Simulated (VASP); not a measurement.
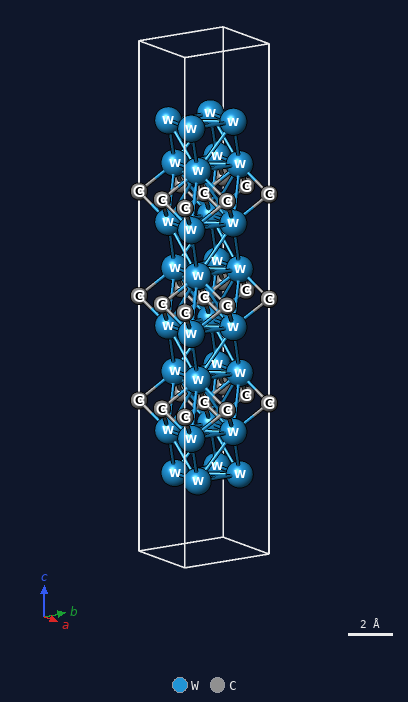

Figure 1. The input geometry (ball-and-stick view of the 2 × 2 repeat of the cell, with the vacuum cut short, seen slightly off an axis). An atom can appear more than once, as a periodic image. Near neighbours in the periodic cell (some may lie outside the picture): W has 9 W at 2.79 to 3.00 Å; W has 3 C at 2.11 to 2.13 Å and 12 W at 2.79 to 3.02 Å; C has 6 W at 2.11 to 2.13 Å.

# W8C3: workfunction calculation (part 1 of 2)

- system: W8C3 (slab, 11 atoms in the cell)
- method: Kohn-Sham DFT of a periodic cell, PBE, VASP PAW PBE potentials, recommended, no spin polarisation (VASP 6.6.1)

INCAR:
```
SYSTEM = W8C3
PREC = Accurate
ENCUT = 520
EDIFF = 1E-6
ISMEAR = 1
SIGMA = 0.1
LREAL = .FALSE.
LASPH = .TRUE.
NELM = 60
ALGO = Normal
ISIF = 2
LWAVE = .FALSE.
LCHARG = .TRUE.
GGA = PE
LVHAR = .TRUE.
LVACPOTAV = .TRUE.
KPAR = 4
```

KPOINTS:
```
regular mesh
0
G
  17 17 1
  0 0 0
```

POSCAR:
```
W8C3                                    
1.0
    2.9970000000      0.0000000000      0.0000000000
   -1.4985000000      2.5954781351      0.0000000000
    0.0000000000      0.0000000000     30.5200000000
  W               C             
     8     3
Direct
     0.3333333332999970    0.6666666667000030    0.2311235032760064
     0.6666666667000030    0.3333333332999970    0.3026514955244816
     0.3333333332999970    0.6666666667000030    0.3837394151749781
     0.6666666667000030    0.3333333332999970    0.4602875660448374
     0.3333333332999970    0.6666666667000030    0.5397124339551628
     0.6666666667000030    0.3333333332999970    0.6162605848250221
     0.3333333332999970    0.6666666667000030    0.6973485044755183
     0.6666666667000030    0.3333333332999970    0.7688764967239936
     0.0000000000000000    0.0000000000000000    0.3428936878501401
     0.0000000000000000    0.0000000000000000    0.5000000000000000
     0.0000000000000000    0.0000000000000000    0.6571063121498600
```

Hardware: 4 threads of Intel Xeon @ 2.50GHz (Skylake/Cascade Lake), 64 GiB of memory available, shared host.

Command:
```bash
cat potpaw_PBE.64/W_sv/POTCAR potpaw_PBE.64/C/POTCAR > POTCAR
mpirun -np 4 vasp_std > vasp.out
```

OSZICAR:
```
N       E                     dE             d eps       ncg     rms          rms(c)
DAV:   1     0.171182327025E+04    0.17118E+04   -0.74992E+04  5244   0.179E+03
DAV:   2    -0.219137813092E+02   -0.17337E+04   -0.16953E+04  5290   0.577E+02
DAV:   3    -0.133639511004E+03   -0.11173E+03   -0.10770E+03  5928   0.143E+02
DAV:   4    -0.139741673987E+03   -0.61022E+01   -0.57901E+01  6120   0.285E+01
DAV:   5    -0.140026045946E+03   -0.28437E+00   -0.27755E+00  6424   0.589E+00    0.701E+01
DAV:   6    -0.131437755670E+03    0.85883E+01   -0.91641E+01  6408   0.315E+01    0.271E+01
DAV:   7    -0.352722686381E+03   -0.22128E+03   -0.17712E+03  7238   0.134E+02    0.529E+01
DAV:   8    -0.149700764999E+03    0.20302E+03   -0.36870E+02  6908   0.552E+01    0.247E+01
DAV:   9    -0.123421030935E+03    0.26280E+02   -0.15521E+02  6576   0.263E+01    0.623E+00
DAV:  10    -0.128446135229E+03   -0.50251E+01   -0.59504E+01  6256   0.150E+01    0.583E+00
DAV:  11    -0.126845787854E+03    0.16003E+01   -0.94389E+00  6120   0.101E+01    0.188E+00
DAV:  12    -0.126813501316E+03    0.32287E-01   -0.78729E-01  6448   0.289E+00    0.126E+00
DAV:  13    -0.126787001783E+03    0.26500E-01   -0.16334E-01  6360   0.126E+00    0.839E-01
DAV:  14    -0.126787732498E+03   -0.73071E-03   -0.11354E-01  5712   0.129E+00    0.828E-01
DAV:  15    -0.126780437495E+03    0.72950E-02   -0.14756E-02  6112   0.628E-01    0.635E-01
DAV:  16    -0.126774131641E+03    0.63059E-02   -0.11602E-02  6208   0.501E-01    0.371E-01
DAV:  17    -0.126772274281E+03    0.18574E-02   -0.52589E-03  6256   0.298E-01    0.222E-01
DAV:  18    -0.126772687515E+03   -0.41323E-03   -0.19609E-03  6136   0.171E-01    0.147E-01
DAV:  19    -0.126771968482E+03    0.71903E-03   -0.42388E-03  6104   0.149E-01    0.431E-02
DAV:  20    -0.126771954212E+03    0.14270E-04   -0.18013E-04  5920   0.602E-02    0.372E-02
DAV:  21    -0.126771934305E+03    0.19907E-04   -0.59264E-05  5800   0.365E-02    0.144E-02
DAV:  22    -0.126771929502E+03    0.48032E-05   -0.51542E-05  5416   0.217E-02    0.138E-02
DAV:  23    -0.126771945888E+03   -0.16387E-04   -0.10606E-05  5104   0.132E-02    0.751E-03
DAV:  24    -0.126771961997E+03   -0.16109E-04   -0.14029E-05  4568   0.110E-02    0.766E-03
DAV:  25    -0.126771989217E+03   -0.27220E-04   -0.68229E-06  4168   0.910E-03    0.272E-03
DAV:  26    -0.126772003104E+03   -0.13887E-04   -0.13569E-06  3832   0.543E-03    0.322E-03
DAV:  27    -0.126772010624E+03   -0.75193E-05   -0.41125E-07  3048   0.234E-03    0.302E-03
DAV:  28    -0.126772012520E+03   -0.18962E-05   -0.53513E-07  3096   0.251E-03    0.174E-03
DAV:  29    -0.126772012954E+03   -0.43411E-06   -0.11917E-07  2840   0.133E-03
   1 F= -.12677201E+03 E0= -.12677293E+03  d E =0.273676E-02
```

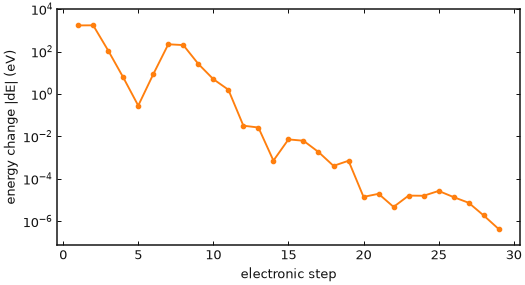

Figure 2. Convergence of the self-consistent field: energy change |dE| against the electronic step. It takes 29 electronic steps. The density is held fixed in the first few steps, and dE rises again when its update begins.

Parts of OUTCAR:
```
SYSTEM = W8C3
   PREC = Accurate
   ENCUT = 520
   EDIFF = 1E-6
   ISMEAR = 1
   LREAL = .FALSE.
   LASPH = .TRUE.
   NELM = 60
   ISIF = 2
   GGA = PE

 ion  position               nearest neighbor table
   1  0.333  0.667  0.231-   2 2.79   2 2.79   2 2.79
   2  0.667  0.333  0.303-   9 2.12   9 2.12   9 2.12   1 2.79   1 2.79   1 2.79   3 3.02   3 3.02
                             3 3.02
   3  0.333  0.667  0.384-   9 2.13   9 2.13   9 2.13   4 2.91   4 2.91   4 2.91   2 3.02   2 3.02
                             2 3.02
   4  0.667  0.333  0.460-  10 2.11  10 2.11  10 2.11   3 2.91   3 2.91   3 2.91   5 2.98   5 2.98
                             5 2.98
   5  0.333  0.667  0.540-  10 2.11  10 2.11  10 2.11   6 2.91   6 2.91   6 2.91   4 2.98   4 2.98
                             4 2.98
   6  0.667  0.333  0.616-  11 2.13  11 2.13  11 2.13   5 2.91   5 2.91   5 2.91   7 3.02   7 3.02
                             7 3.02
   7  0.333  0.667  0.697-  11 2.12  11 2.12  11 2.12   8 2.79   8 2.79   8 2.79   6 3.02   6 3.02
                             6 3.02
   8  0.667  0.333  0.769-   7 2.79   7 2.79   7 2.79
   9  0.000  0.000  0.343-   2 2.12   2 2.12   2 2.12   3 2.13   3 2.13   3 2.13
  10  0.000  0.000  0.500-   4 2.11   5 2.11   5 2.11   4 2.11   4 2.11   5 2.11
  11  0.000  0.000  0.657-   7 2.12   7 2.12   7 2.12   6 2.13   6 2.13   6 2.13

  LATTYP: Found a hexagonal cell.
 ALAT       =     2.9970000000
 C/A-ratio  =    10.1835168502

  Lattice vectors:

 A1 = (   2.9970000000,   0.0000000000,   0.0000000000)
 A2 = (  -1.4985000000,   2.5954781351,   0.0000000000)
 A3 = (   0.0000000000,   0.0000000000,  30.5200000000)

Analysis of symmetry for initial positions (statically):
=====================================================================
 Subroutine PRICEL returns:
 Original cell was already a primitive cell.

 Routine SETGRP: Setting up the symmetry group for a
 hexagonal supercell.

 Subroutine GETGRP returns: Found 12 space group operations
 (whereof 12 operations were pure point group operations)
 out of a pool of 24 trial point group operations.

The static configuration has the point symmetry D_3d.

Analysis of symmetry for dynamics (positions and initial velocities):
=====================================================================
 Subroutine PRICEL returns:
 Original cell was already a primitive cell.

 Routine SETGRP: Setting up the symmetry group for a
 hexagonal supercell.

 Subroutine GETGRP returns: Found 12 space group operations
 (whereof 12 operations were pure point group operations)
 out of a pool of 24 trial point group operations.

The dynamic configuration has the point symmetry D_3d.

 Subroutine INISYM returns: Found 12 space group operations
 (whereof 12 operations are pure point group operations),
 and found     1 'primitive' translations

----------------------------------------------------------------------------------------

                                     Primitive cell

  volume of cell :     237.4043

  direct lattice vectors                    reciprocal lattice vectors
     2.997000000  0.000000000  0.000000000     0.333667000  0.192642732  0.000000000
    -1.498500000  2.595478135  0.000000000     0.000000000  0.385285465  0.000000000
     0.000000000  0.000000000 30.520000000     0.000000000  0.000000000  0.032765400

  length of vectors
     2.997000000  2.997000000 30.520000000     0.385285465  0.385285465  0.032765400

  position of ions in fractional coordinates (direct lattice)
     0.333333333  0.666666667  0.231123503
     0.666666667  0.333333333  0.302651496
     0.333333333  0.666666667  0.383739415
     0.666666667  0.333333333  0.460287566
     0.333333333  0.666666667  0.539712434
     0.666666667  0.333333333  0.616260585
     0.333333333  0.666666667  0.697348504
     0.666666667  0.333333333  0.768876497
     0.000000000  0.000000000  0.342893688
     0.000000000  0.000000000  0.500000000
     0.000000000  0.000000000  0.657106312

  ion indices of the primitive-cell ions
   primitive index   ion index
                 1           1
                 2           2
                 3           3
                 4           4
                 5           5
                 6           6
                 7           7
                 8           8
                 9           9
                10          10
                11          11

----------------------------------------------------------------------------------------

 KPOINTS: regular mesh

Automatic generation of k-mesh.
 Grid dimensions read from file:
 generate k-points for:   17   17    1

 Generating k-lattice:

  Cartesian coordinates                     Fractional coordinates (reciprocal lattice)
     0.019627471  0.011331925  0.000000000     0.058823529  0.000000000  0.000000000
     0.000000000  0.022663851  0.000000000     0.000000000  0.058823529  0.000000000
     0.000000000  0.000000000  0.032765400     0.000000000  0.000000000  1.000000000

  Length of vectors
     0.022663851  0.022663851  0.032765400

  Shift w.r.t. Gamma in fractional coordinates (k-lattice)
     0.000000000  0.000000000  0.000000000

 Subroutine IBZKPT returns following result:
 ===========================================

 Found     33 irreducible k-points:

 Following reciprocal coordinates:
            Coordinates               Weight
  0.000000  0.000000  0.000000      1.000000
  0.058824 -0.000000  0.000000      6.000000
  0.117647  0.000000  0.000000      6.000000
  0.176471  0.000000  0.000000      6.000000
  0.235294  0.000000  0.000000      6.000000
  0.294118 -0.000000  0.000000      6.000000
  0.352941  0.000000  0.000000      6.000000
  0.411765  0.000000  0.000000      6.000000
  0.470588  0.000000  0.000000      6.000000
  0.058824  0.058824  0.000000      6.000000
  0.117647  0.058824  0.000000     12.000000
  0.176471  0.058824  0.000000     12.000000
  0.235294  0.058824  0.000000     12.000000
  0.294118  0.058824  0.000000     12.000000
  0.352941  0.058824  0.000000     12.000000
  0.411765  0.058824  0.000000     12.000000
  0.470588  0.058824  0.000000      6.000000
  0.117647  0.117647  0.000000      6.000000
  0.176471  0.117647  0.000000     12.000000
  0.235294  0.117647  0.000000     12.000000
  0.294118  0.117647  0.000000     12.000000
  0.352941  0.117647  0.000000     12.000000
  0.411765  0.117647  0.000000     12.000000
  0.176471  0.176471  0.000000      6.000000
 [... further k-points ...]
   k-points           NKPTS =     33   k-points in BZ     NKDIM =     33   number of bands    NBANDS=     74
   number of dos      NEDOS =    301   number of ions     NIONS =     11
   total plane-waves  NPLWV = 138240
   dimension x,y,z NGX =    24 NGY =   24 NGZ =  240
   dimension x,y,z NGXF=    48 NGYF=   48 NGZF=  480
   ions per type =               8   3
   NGX,Y,Z   is equivalent  to a cutoff of  13.31, 13.31, 13.07 a.u.
   NGXF,Y,Z  is equivalent  to a cutoff of  26.63, 26.63, 26.15 a.u.
 SYSTEM =  W8C3
   PREC   = accura    normal or accurate (medium, high low for compatibility)
   ISTART =      0    job   : 0-new  1-cont  2-samecut
   ICHARG =      2    charge: 1-file 2-atom 10-const
   ISPIN  =      1    spin polarized calculation?
   LNONCOLLINEAR =      F non collinear calculations
   LSORBIT =      F    spin-orbit coupling
   LASPH  =      T    aspherical Exc in radial PAW
   ENCUT  =  520.0 eV  38.22 Ry    6.18 a.u.   5.57  5.57 56.75*2*pi/ulx,y,z
   NELM   =     60;   NELMIN=  2; NELMDL= -5     # of ELM steps
   EDIFF  = 0.1E-05   stopping-criterion for ELM
   LREAL  =      F    real-space projection
   EDIFFG = 0.1E-04   stopping-criterion for IOM
   NSW    =      0    number of steps for IOM
   IBRION =     -1    ionic relax: 0-MD 1-quasi-New 2-CG
   NFREE  =      0    steps in history (QN), initial steepest desc. (CG)
   ISIF   =      2    stress and relaxation
   ISYM   =      2    0-nonsym 1-usesym 2-fastsym
   POTIM  = 0.5000    time-step for ionic-motion
   TEBEG  =    0.0;   TEEND  =   0.0 temperature during run
   PSTRESS=    0.0 pullay stress
   NELECT =     124.0000    total number of electrons
   NUPDOWN=      -1.0000    fix difference up-down
   EMIN   =  10.00;   EMAX   =-10.00  energy-range for DOS
   EFERMI =   0.00;   METHOD = LEGACY
   ISMEAR =     1;   SIGMA  =   0.10  broadening in eV -4-tet -1-fermi 0-gaus
   EFERMI_NEDOS =   21; number of points for ismear=-14 and -15
   IALGO  =     38    algorithm
   IMIX   =      4    mixing-type and parameters
     AMIX     =   0.40;   BMIX     =  1.00
     AMIX_MAG =   1.60;   BMIX_MAG =  1.00
  volume/ion in A,a.u.               =      21.58       145.64
  Fermi-wavevector in a.u.,A,eV,Ry     =   1.318416  2.491445 23.649934  1.738221
  Thomas-Fermi vector in A             =   2.448387
   LORBIT       =      0    0 simple, 1 ext, 2 COOP (PROOUT), +10 PAW based schemes
   GGA     = PE    functional components
   LHFCALC =     F    Hartree Fock is set to
   AEXX    =    0.0000 exact exchange contribution
   IVDW    =     0    specifies the selected vdW correction
   LEPSILON=     F    determine dielectric tensor
   LRPA    =     F    only Hartree local field effects (RPA)
 non-spin polarized calculation
 Methfessel and Paxton  Order N= 1 SIGMA  =   0.10
  energy-cutoff  :      520.00
  volume of cell :      237.40
 maximum number of plane-waves:      6475
 NGX is ok and might be reduce to    24
   NGX = 11   NGY = 11   NGZ =113

 number of electron     123.9999980 magnetization

 Free energy of the ion-electron system (eV)
  ---------------------------------------------------
  ext. energy  EPLUGINS =         0.00000000
  ---------------------------------------------------
  free energy    TOTEN  =      -126.77201295 eV

  energy without entropy =     -126.77474971  energy(sigma->0) =     -126.77292521

 E-fermi :   5.1367     XC(G=0):  -8.9791     alpha+bet :-11.0007

 val. band max:        5.1317509654   @ k =   0.2353   0.0588   0.0000
 cond. band min:       5.1488556023   @ k =   0.1176   0.1176   0.0000
 fundamental gap:      0.0171046369
 Fermi energy:         5.1367260437

 k-point     1 :       0.0000    0.0000    0.0000
  band No.  band energies     occupation
      1     -69.6599      2.00000
      2     -69.6273      2.00000
      3     -69.5335      2.00000
      4     -69.5323      2.00000
      5     -69.3880      2.00000
      6     -69.3880      2.00000
      7     -68.6838      2.00000
      8     -68.6838      2.00000
      9     -34.2928      2.00000
     10     -34.0827      2.00000
     11     -33.9219      2.00000
     12     -33.7562      2.00000
     13     -33.6643      2.00000
     14     -33.6643      2.00000
     15     -33.6183      2.00000
     16     -33.6183      2.00000
     17     -33.5744      2.00000
     18     -33.5164      2.00000
     19     -33.5164      2.00000
     20     -33.5122      2.00000
     21     -33.5122      2.00000
     22     -33.4821      2.00000
     23     -33.3997      2.00000
     24     -33.3997      2.00000
     25     -33.3997      2.00000
     26     -33.3997      2.00000
     27     -32.8701      2.00000
     28     -32.8699      2.00000
     29     -32.4927      2.00000
     30     -32.4927      2.00000
     31     -32.4927      2.00000
     32     -32.4927      2.00000
     33      -9.5581      2.00000
     34      -9.2501      2.00000
     35      -9.1199      2.00000
     36      -4.1568      2.00000
     37      -3.8007      2.00000
     38      -3.5927      2.00000
     39      -1.1077      2.00000
     40      -1.1073      2.00000
     41      -0.4009      2.00000
     42      -0.4009      2.00000
     43      -0.0396      2.00000
     44      -0.0396      2.00000
     45      -0.0047      2.00000
     46      -0.0047      2.00000
     47       0.9837      2.00000
     48       1.1722      2.00000
     49       1.4181      2.00000
     50       2.4936      2.00000
     51       2.9822      2.00000
     52       3.0854      2.00000
     53       3.0854      2.00000
     54       3.4122      2.00000
     55       3.4122      2.00000
     56       3.6417      2.00000
     57       3.6417      2.00000
     58       4.1817      2.00000
     59       4.2068      2.00000
     60       4.3207      2.00000
     61       4.3207      2.00000
     62       4.5062      2.00000
     63       4.5062      2.00000
     64       4.9845      2.05326
     65       4.9845      2.05326
     66       5.1771      0.37434
     67       5.1807      0.32993
     68       5.4193     -0.00048
     69       5.4193     -0.00048
     70       5.8946     -0.00000
     71       5.8946     -0.00000
     72       6.1227     -0.00000
     73       6.1227     -0.00000
     74       6.7765     -0.00000
```

Timing: the VASP run behind this took 5.8 min of wall time on 4 MPI ranks of Intel Xeon Platinum 8259CL (Skylake/Cascade Lake). The machine was shared, so the time is rough.
